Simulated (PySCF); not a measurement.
**Geometry relaxation, with input and output: C₅H₇ (charge −1)**

- system: C₅H₇, charge −1
- method: PBE0-D3(BJ)/ma-def2-SVP geometry optimisation, gas phase (PySCF 2.14.0)

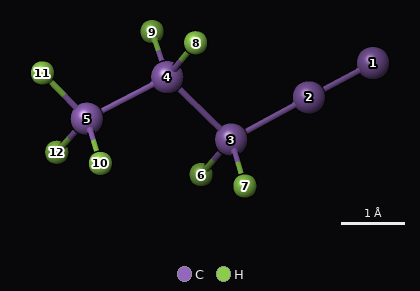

**Figure 1.** The input geometry (ball-and-stick view, seen at a tilt; atoms are numbered from 1 in the order of the input).

**Key numbers**

- outcome: converged
- total energy: −194.286525 hartree
- point group: Cs
- hardware: 1 CPU thread, shared host
- wall time: 20 s
- peak memory: 0.52 GiB

**The input**
```
{"job": {"xc": "PBE0", "basis": "ma-def2-SVP", "d3": "d3bj", "grid": 1, "kind": "geom"}, "charge": -1, "multiplicity": 1}
C      3.061741     0.069233    -0.353397
C      1.862475    -0.190306    -0.412441
C      0.409436    -0.511522    -0.495154
C     -0.435632     0.410552     0.397248
C     -1.932446     0.103193     0.334267
H      0.038401    -0.415515    -1.537592
H      0.212074    -1.561011    -0.189299
H     -0.091149     0.315011     1.433023
H     -0.267070     1.449885     0.093736
H     -2.124046    -0.922155     0.654122
H     -2.508588     0.773558     0.977420
H     -2.300930     0.211955    -0.686870
```

The first line tells a small driver script what to run in PySCF; the rest is the geometry in Å.

Command:
```bash
OMP_NUM_THREADS=1 python <driver script> task.json out
```

**What the program printed**
```
step   0  E = -194.28468862  max force = 0.050541
step   1  E = -194.28637905  max force = 0.010042
step   2  E = -194.28645453  max force = 0.001651
step   3  E = -194.28609634  max force = 0.009590
step   4  E = -194.28644405  max force = 0.005633
step   5  E = -194.28652580  max force = 0.000731
step   6  E = -194.28652514  max force = 0.000128
optimisation converged
```

**Trajectory as extended XYZ (Å, eV, eV/Å), 7 frames, from step=0 to step=6**
```
12
Properties=species:S:1:pos:R:3:forces:R:3 step=0 energy=-5286.75566
C     3.0617    0.0692   -0.3534    1.8919   0.4384   0.1224
C     1.8625   -0.1903   -0.4124   -2.5989  -0.7581  -0.2972
C     0.4094   -0.5115   -0.4951    0.7971   0.5056   0.3235
C    -0.4356    0.4106    0.3972   -0.4788  -0.3923  -0.2704
C    -1.9325    0.1032    0.3343    0.6055   0.1722   0.0654
H     0.0384   -0.4155   -1.5376    0.0191  -0.0601   0.0338
H     0.2121   -1.5610   -0.1893    0.0154   0.0291  -0.0660
H    -0.0911    0.3150    1.4330    0.1816   0.0477   0.1844
H    -0.2671    1.4499    0.0937    0.1547   0.2095  -0.0087
H    -2.1240   -0.9222    0.6541   -0.1532  -0.3856   0.0991
H    -2.5086    0.7736    0.9774   -0.2198   0.1827   0.1826
H    -2.3009    0.2120   -0.6869   -0.2146   0.0110  -0.3689
12
Properties=species:S:1:pos:R:3:forces:R:3 step=1 energy=-5286.80166
C     3.0699    0.0143   -0.4191   -0.1595  -0.0424  -0.0225
C     1.8452   -0.2399   -0.4628    0.5164   0.1623   0.0868
C     0.4171   -0.5063   -0.4774   -0.4800  -0.1463  -0.0804
C    -0.4344    0.4234    0.4013    0.1790   0.0289   0.0096
C    -1.9215    0.1198    0.3416   -0.1242  -0.0290  -0.0073
H     0.0101   -0.4431   -1.5133    0.0247  -0.0214   0.0714
H     0.2026   -1.5514   -0.1550    0.0086   0.0634  -0.0378
H    -0.0691    0.3488    1.4411   -0.0095   0.0078  -0.0329
H    -0.2429    1.4664    0.0923   -0.0030  -0.0334   0.0093
H    -2.1320   -0.9158    0.6646    0.0066   0.0383  -0.0120
H    -2.5130    0.7938    0.9865    0.0269  -0.0222  -0.0233
H    -2.3101    0.2218   -0.6878    0.0139  -0.0060   0.0391
12
Properties=species:S:1:pos:R:3:forces:R:3 step=2 energy=-5286.80371
C     3.0818   -0.0273   -0.3283   -0.0406  -0.0376   0.0331
C     1.8558   -0.2612   -0.4016    0.0035   0.0723  -0.0849
C     0.4108   -0.4822   -0.5088    0.0611  -0.0624   0.0778
C    -0.4344    0.4076    0.4091   -0.0006   0.0469   0.0039
C    -1.9266    0.1148    0.3397   -0.0232  -0.0120  -0.0087
H     0.0605   -0.3231   -1.5504   -0.0063   0.0015  -0.0236
H     0.1543   -1.5397   -0.2828   -0.0052  -0.0032   0.0033
H    -0.0694    0.2891    1.4440   -0.0046  -0.0096  -0.0169
H    -0.2387    1.4615    0.1442   -0.0037  -0.0130   0.0164
H    -2.1448   -0.9218    0.6519    0.0033   0.0207  -0.0094
H    -2.5144    0.7865    0.9888    0.0095  -0.0079  -0.0072
H    -2.3102    0.2291   -0.6896    0.0070   0.0044   0.0161
12
Properties=species:S:1:pos:R:3:forces:R:3 step=3 energy=-5286.79397
C     3.0589    0.1153   -0.4836    0.1426   0.0979  -0.0444
C     1.8433   -0.1665   -0.4966   -0.4918  -0.3347   0.1014
C     0.4159   -0.5465   -0.4372    0.4931   0.3171  -0.1234
C    -0.4369    0.4256    0.3789   -0.1865  -0.0326   0.0653
C    -1.9311    0.1200    0.3334    0.1093   0.0126   0.0032
H    -0.0162   -0.6126   -1.4561   -0.0331   0.0147  -0.0657
H     0.2922   -1.5597   -0.0096   -0.0040  -0.0984   0.0544
H    -0.0763    0.4075    1.4211    0.0027   0.0216   0.0213
H    -0.2469    1.4494    0.0171    0.0041   0.0101  -0.0275
H    -2.1390   -0.9091    0.6711   -0.0066  -0.0251   0.0198
H    -2.5142    0.8036    0.9719   -0.0208   0.0203   0.0160
H    -2.3241    0.2088   -0.6933   -0.0091  -0.0035  -0.0204
12
Properties=species:S:1:pos:R:3:forces:R:3 step=4 energy=-5286.80343
C     3.0701    0.0551   -0.4142    0.0764   0.0413  -0.0122
C     1.8494   -0.2037   -0.4620   -0.2864  -0.1561   0.0196
C     0.4106   -0.5144   -0.4803    0.2897   0.1656  -0.0357
C    -0.4334    0.4124    0.3989   -0.1056  -0.0165   0.0197
C    -1.9278    0.1167    0.3430    0.0636   0.0061   0.0006
H     0.0094   -0.4623   -1.5139   -0.0203   0.0079  -0.0316
H     0.2239   -1.5582   -0.1562   -0.0020  -0.0577   0.0291
H    -0.0670    0.3336    1.4363    0.0004   0.0065   0.0148
H    -0.2401    1.4546    0.0942    0.0068   0.0071  -0.0129
H    -2.1430   -0.9165    0.6642   -0.0054  -0.0159   0.0080
H    -2.5101    0.7935    0.9901   -0.0108   0.0099   0.0120
H    -2.3169    0.2235   -0.6838   -0.0062   0.0018  -0.0113
12
Properties=species:S:1:pos:R:3:forces:R:3 step=5 energy=-5286.80565
C     3.0733    0.0049   -0.3891    0.0009  -0.0031  -0.0023
C     1.8494   -0.2411   -0.4457    0.0212   0.0092   0.0110
C     0.4104   -0.5054   -0.4896   -0.0376  -0.0062  -0.0109
C    -0.4316    0.4147    0.4031    0.0060  -0.0116  -0.0072
C    -1.9247    0.1237    0.3424    0.0046   0.0019   0.0014
H     0.0209   -0.4154   -1.5271    0.0030  -0.0029   0.0103
H     0.1888   -1.5545   -0.1955    0.0035   0.0096  -0.0029
H    -0.0660    0.3223    1.4399    0.0014   0.0004   0.0044
H    -0.2337    1.4598    0.1101    0.0033   0.0040  -0.0028
H    -2.1433   -0.9105    0.6595   -0.0025  -0.0042   0.0009
H    -2.5075    0.7992    0.9914   -0.0012   0.0019   0.0019
H    -2.3121    0.2353   -0.6849   -0.0026   0.0011  -0.0038
12
Properties=species:S:1:pos:R:3:forces:R:3 step=6 energy=-5286.80563
C     3.0747   -0.0057   -0.3779   -0.0023  -0.0050   0.0017
C     1.8503   -0.2489   -0.4366    0.0006   0.0066  -0.0038
C     0.4099   -0.5086   -0.4876    0.0042  -0.0027   0.0039
C    -0.4315    0.4153    0.4010    0.0000   0.0032   0.0030
C    -1.9254    0.1290    0.3383   -0.0017  -0.0027  -0.0007
H     0.0258   -0.4183   -1.5266   -0.0006   0.0003  -0.0025
H     0.1840   -1.5563   -0.1934   -0.0007  -0.0005   0.0003
H    -0.0682    0.3241    1.4390   -0.0008  -0.0002  -0.0017
H    -0.2295    1.4593    0.1063    0.0001  -0.0021   0.0004
H    -2.1475   -0.9048    0.6549   -0.0008   0.0022  -0.0005
H    -2.5070    0.8060    0.9869    0.0013   0.0003  -0.0011
H    -2.3117    0.2420   -0.6895    0.0007   0.0007   0.0010
```

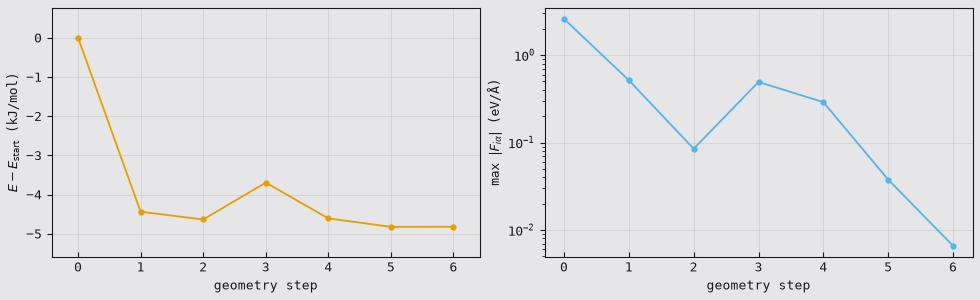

**Figure 2.** Progress of the relaxation, step by step (steps are counted from 0).

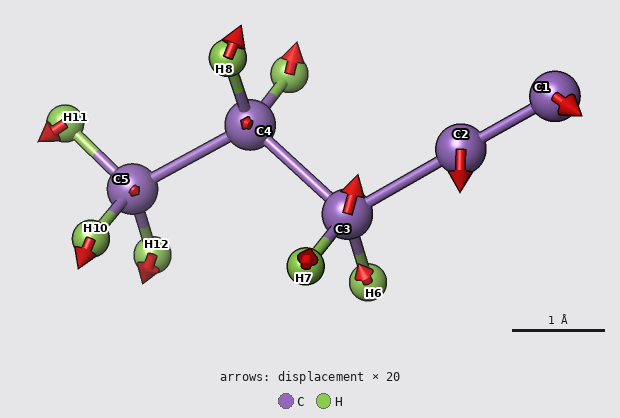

**Figure 3.** The starting structure with the displacements as red arrows, magnified 20 times (ball-and-stick view, seen at a tilt). The two geometries are laid on each other by the best rigid fit. The energy falls by 4.82 kJ/mol in 6 geometry steps. Largest force component: 2.6 eV/Å at the start, 0.0066 eV/Å at the end. The largest move after the best rigid fit is that of C2, 0.024 Å. Largest moves by element: C 0.024 Å, H 0.020 Å. Distances before and after: C2–C3 1.490 → 1.465 Å, C1–C2 1.228 → 1.250 Å, C5–H10 1.091 → 1.104 Å, C4–H8 1.096 → 1.103 Å. Among the angles that change: C2–C3–C4 112.0° → 114.4°. (Atoms are counted from 1 in the order of the input.)

Hardware: one thread of AMD EPYC 9R45. The machine was shared with other jobs.
